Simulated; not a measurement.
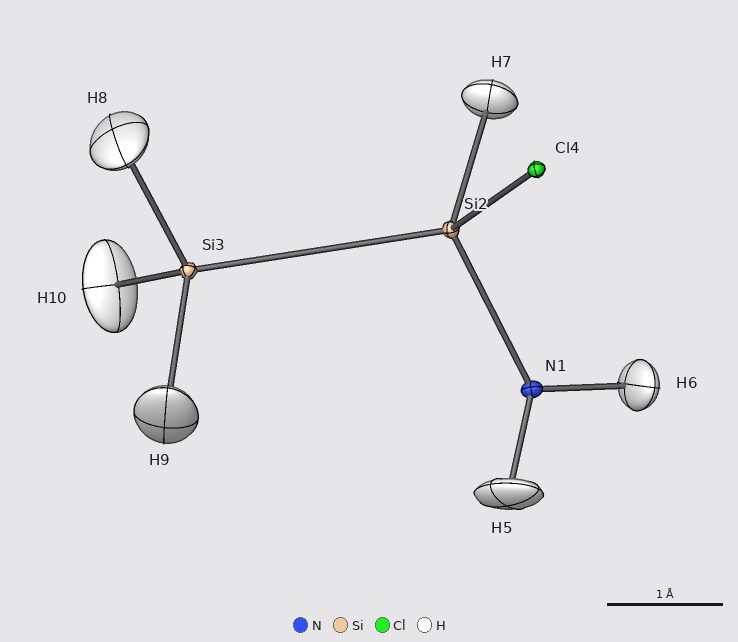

Displacement ellipsoids at the 50 % level, from the internal vibrations of the free molecule (harmonic, no overall translation or rotation; no half-axis is drawn under 0.075 Å). Vibrations computed with RKS PBE0-D4/def2-TZVP. Temperature: 0 K (zero-point motion alone).

List U_eq and the three principal root-mean-square amplitudes for each kind of atom.

```tsv
atom	U_eq (Å²)	rms amplitudes (Å)
N1	0.0024	0.029, 0.051, 0.060
Si2	0.0012	0.030, 0.033, 0.039
Si3	0.0010	0.015, 0.032, 0.043
Cl4	0.00088	0.015, 0.026, 0.041
H5	0.0269	0.073, 0.154, 0.227
H6	0.0261	0.086, 0.145, 0.223
H7	0.0183	0.092, 0.145, 0.159
H8	0.0373	0.090, 0.181, 0.266
H9	0.0403	0.086, 0.182, 0.284
H10	0.0360	0.093, 0.175, 0.262
```

Cost: the PBE0-D4/def2-TZVP vibrational analysis behind this (10 atoms in its input) needed 3.4 min of wall time on 2 threads (processor not recorded). The program was a development build.
